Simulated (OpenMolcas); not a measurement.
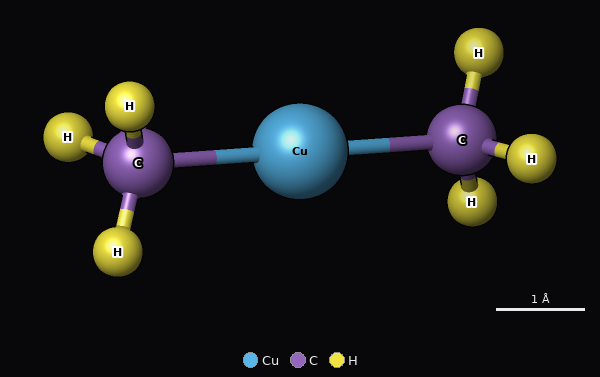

*The input geometry (ball-and-stick view, seen at a tilt). Sticks mark near contacts.*

Bond lengths as drawn: C–Cu 2.05 Å and C–H 1.10 Å.

Run report: C2H6Cu, excited-state calculation (part 1 of 2)

C2H6Cu, multiplicity 2, SMILES [CH3][Cu][CH3], computed with CASPT2/ANO-R1, sfX2C (OpenMolcas 26.06).

The run did not end well. The geometry comes from this level: GFN2-xTB.

### Input
```
>>> EXPORT MOLCAS_PRINT=2

&GATEWAY
 XBAS
 Cu.ANO-R1
 C.ANO-R1
 H.ANO-R1
 End of Basis
 ZMAT
 Cu1
 C2 1 2.045951
 H3 2 1.096814 1 112.16836
 H4 2 1.096725 3 106.6936 1 123.22977
 H5 2 1.096715 4 106.59818 3 -113.72116
 C6 1 2.046105 5 157.56478 2 179.9749
 H7 6 1.096758 1 112.15767 5 55.40575
 H8 6 1.096786 7 106.72947 1 123.22368
 H9 6 1.096734 7 106.61111 8 113.66174
 End of ZMAT
 RICD
 Finite
 RX2C

&SEWARD

&RASSCF
 FileOrb=$CurrDir/step2.RasOrb
 Spin=2
 Nactel=11 0 0
 Inactive=18
 Ras2=7
 CIRoot=10 10 1
 LevShft=0
 OrbListing=Nothing
 OrbAppear=Compact

&CASPT2
 Multistate=all
 IPEA=0
 Imaginary=0.1
```

Launched with:
```bash
export MOLCAS_MEM=1860
pymolcas step11.input > step11.log
```

### Output
```
--- Start Module: gateway ---

                                              &GATEWAY

                       available to each process: 1.9 GB of memory, 1 thread

++    Symmetry information:
      ---------------------

                    Character Table for C1

                             E
                    a        1  x, y, xy, Rz, z, xz, Ry, yz, Rx, I
--

++    Basis set information:
      ----------------------

      Basis set label: CU.ANO-R...5S3P2D1F.

      Electronic valence basis set:
      ------------------
      Associated Effective Charge  29.000000 au
      Associated Actual Charge     29.000000 au
      Nuclear Model: Finite nucleus - Gaussian distribution
        Gaussian exponent, Xi/bohr**(-2):  2.76660E+08

      Shell  nPrim  nBasis  Cartesian Spherical Contaminant
         s      21       5        X
         p      13       3        X
         d       9       2                 X
         f       5       1                 X

      Basis set label: C.ANO-R...3S2P1D.

      Electronic valence basis set:
      ------------------
      Associated Effective Charge   6.000000 au
      Associated Actual Charge      6.000000 au
      Nuclear Model: Finite nucleus - Gaussian distribution
        Gaussian exponent, Xi/bohr**(-2):  6.80775E+08

      Shell  nPrim  nBasis  Cartesian Spherical Contaminant
         s      12       3        X
         p       7       2        X
         d       3       1                 X

      Basis set label: H.ANO-R...2S1P.

      Electronic valence basis set:
      ------------------
      Associated Effective Charge   1.000000 au
      Associated Actual Charge      1.000000 au
      Nuclear Model: Finite nucleus - Gaussian distribution
        Gaussian exponent, Xi/bohr**(-2):  2.12482E+09

      Shell  nPrim  nBasis  Cartesian Spherical Contaminant
         s       7       2        X
         p       4       1        X

      Basis set label: C.ANO-R...3S2P1D.

      Electronic valence basis set:
      ------------------
      Associated Effective Charge   6.000000 au
      Associated Actual Charge      6.000000 au
      Nuclear Model: Finite nucleus - Gaussian distribution
        Gaussian exponent, Xi/bohr**(-2):  6.80775E+08

      Shell  nPrim  nBasis  Cartesian Spherical Contaminant
         s      12       3        X
         p       7       2        X
         d       3       1                 X

      Basis set label: H.ANO-R...2S1P.

      Electronic valence basis set:
      ------------------
      Associated Effective Charge   1.000000 au
      Associated Actual Charge      1.000000 au
      Nuclear Model: Finite nucleus - Gaussian distribution
        Gaussian exponent, Xi/bohr**(-2):  2.12482E+09

      Shell  nPrim  nBasis  Cartesian Spherical Contaminant
         s       7       2        X
         p       4       1        X
--

++    Molecular structure info:
      -------------------------

                    ************************************************
                    **** Cartesian Coordinates / bohr, angstrom ****
                    ************************************************

     Center  Label                x              y              z                     x              y              z
        1      CU1              0.000000       0.000000       0.000000              0.000000       0.000000       0.000000
        2      C2               0.000000       0.000000       3.866287              0.000000       0.000000       2.045951
        3      H3               1.919464       0.000000       4.648370              1.015737       0.000000       2.459811
        4      H4              -0.961812      -1.660549       4.649099             -0.508969      -0.878724       2.460197
        5      H5              -0.960460       1.662771       4.645985             -0.508253       0.879901       2.458549
        6      C6               0.000135      -0.001526      -3.866578              0.000071      -0.000807      -2.046105
        7      H7               0.822621       1.732549      -4.648918              0.435313       0.916825      -2.460101
        8      H8              -1.912642      -0.160254      -4.648795             -1.012127      -0.084803      -2.460036
        9      H9               1.092738      -1.580136      -4.647331              0.578252      -0.836172      -2.459262

                    ***************************************
                    *    InterNuclear Distances / bohr    *
                    ***************************************

               1 CU1           2 C2            3 H3            4 H4            5 H5            6 C6
    1 CU1      0.000000
    2 C2       3.866287        0.000000
    3 H3       5.029083        2.072678        0.000000
    4 H4       5.029575        2.072510        3.325533        0.000000
    5 H5       5.027173        2.072491        3.325473        3.323321        0.000000
    6 C6       3.866578        7.732865        8.728583        8.728943        8.726760        0.000000
    7 H7       5.029003        8.728525        9.520732       10.057357        9.464643        2.072572
    8 H8       5.029431        8.728717       10.057235        9.466033        9.519611        2.072625
    9 H9       5.028776        8.727692        9.465218        9.521095       10.054739        2.072527

               7 H7            8 H8            9 H9
    7 H7       0.000000
    8 H8       3.326315        0.000000
    9 H9       3.323680        3.323910        0.000000

                    *******************************************
                    *    InterNuclear Distances / angstrom    *
                    *******************************************

               1 CU1           2 C2            3 H3            4 H4            5 H5            6 C6
    1 CU1      0.000000
    2 C2       2.045951        0.000000
    3 H3       2.661276        1.096814        0.000000
    4 H4       2.661536        1.096725        1.759796        0.000000
    5 H5       2.660265        1.096715        1.759765        1.758626        0.000000
    6 C6       2.046105        4.092056        4.618967        4.619158        4.618003        0.000000
    7 H7       2.661234        4.618936        5.038155        5.322124        5.008473        1.096758
    8 H8       2.661460        4.619038        5.322060        5.009209        5.037561        1.096786
    9 H9       2.661114        4.618495        5.008778        5.038346        5.320739        1.096734

               7 H7            8 H8            9 H9
    7 H7       0.000000
    8 H8       1.760210        0.000000
    9 H9       1.758816        1.758938        0.000000

                    **************************************
                    *    Valence Bond Angles / degree    *
                    **************************************
                          Atom centers                 Phi
                      3 H3       2 C2       4 H4       106.69
                      3 H3       2 C2       5 H5       106.69
                      4 H4       2 C2       5 H5       106.60
                      7 H7       6 C6       8 H8       106.73
                      7 H7       6 C6       9 H9       106.61
                      8 H8       6 C6       9 H9       106.62
--

            Nuclear Potential Energy            153.49069589 au

--- Stop Module: gateway /rc=_RC_ALL_IS_WELL_ ---
--- Module gateway spent 2 seconds ---

--- Start Module: seward ---

                                              &SEWARD

                       available to each process: 1.9 GB of memory, 1 thread

               SEWARD will generate:
                  Multipole Moment integrals up to order  2
                  Kinetic Energy integrals
                  Nuclear Attraction integrals (finite nuclei - Gaussian type)
                  One-Electron Hamiltonian integrals
                  Velocity integrals
                  Relativistic X2C integrals
                  Orbital angular momentum around (  0.0000  -0.0003  -0.0001 )
                  Velocity quadrupole around (  0.0000  -0.0003  -0.0001 )
                  RI decomposed two-electron repulsion integrals stored Cholesky style
                   - acCD auxiliary basis
                   - CD Threshold:   1.00E-04

                   Integrals are discarded if absolute value <: 1.00E-14
                   Integral cutoff threshold is set to       <: 1.00E-16

            Nuclear Potential Energy            153.49069589 au

      Basis set specifications :
      Symmetry species         a
      Basis functions           89

--- Stop Module: seward /rc=_RC_ALL_IS_WELL_ ---
--- Module seward spent 3 seconds ---

--- Start Module: rasscf ---

                                              &RASSCF

                       available to each process: 1.9 GB of memory, 1 thread

      Header of the ONEINT file:
      --------------------------

      OrdInt status: non-squared

      Cartesian coordinates in angstrom:
      -----------------------------------------------------
      No.  Label        X            Y            Z
      -----------------------------------------------------
       1   CU1        0.00000000   0.00000000   0.00000000
       2   C2         0.00000000   0.00000000   2.04595100
       3   H3         1.01573652   0.00000000   2.45981122
       4   H4        -0.50896878  -0.87872449   2.46019703
       5   H5        -0.50825343   0.87990054   2.45854920
       6   C6         0.00007136  -0.00080747  -2.04610484
       7   H7         0.43531252   0.91682541  -2.46010140
       8   H8        -1.01212675  -0.08480294  -2.46003632
       9   H9         0.57825223  -0.83617193  -2.45926167
      -----------------------------------------------------
      Nuclear repulsion energy =  153.49069589

++    Wave function specifications:
      -----------------------------

      Number of closed shell electrons          36
      Number of electrons in active shells      11
      Max number of holes in RAS1 space          0
      Max nr of electrons in RAS3 space          0
      Number of inactive orbitals               18
      Number of active orbitals                  7
      Number of secondary orbitals              64
      Spin quantum number                      0.5
      State symmetry                             1
--

++    Orbital specifications:
      -----------------------

      Symmetry species                           1
                                                 a
      Frozen orbitals                            0
      Inactive orbitals                         18
      Active orbitals                            7
      RAS1 orbitals                              0
      RAS2 orbitals                              7
      RAS3 orbitals                              0
      Secondary orbitals                        64
      Deleted orbitals                           0
      Number of basis functions                 89
--

++    CI expansion specifications:
      ----------------------------

      Number of CSFs                           112
      Number of determinants                   147
      Number of root(s) required                10
      Root chosen for geometry opt.             10
      CI roots used                              1     2     3     4     5     6     7     8     9    10
      weights                                0.100 0.100 0.100 0.100 0.100 0.100 0.100 0.100 0.100 0.100
      highest root included in the CI           10
      max. size of the explicit Hamiltonian    112
--

++    Optimization specifications:
      ----------------------------

      RASSCF algorithm: LK RI/DF
      Maximum number of macro iterations       200
      Maximum number of SX iterations          100
      Threshold for RASSCF energy            1.000E-08
      Threshold for max MO rotation          1.000E-01
      Threshold for max BLB element          1.000E-04
      Level shift parameter                  0.000E+00
      Make Quasi-Newton update
--

      The MO-coefficients are taken from the file:
      step2.RasOrb
      Title: RASSCF average (pseudo-natural) orbitals

      Total molecular charge    0.00

      ************************************************************************************************************************
      *                                            Wave function control section                                             *
      ************************************************************************************************************************

                                         RASSCF iterations: Energy and convergence statistics
                                         ----------------------------------------------------
```

Time and hardware: the OpenMolcas run behind this (9 atoms in its input) lasted 9.9 s of wall time on one thread of Arm Neoverse V2. The host was shared, so the time is rough.
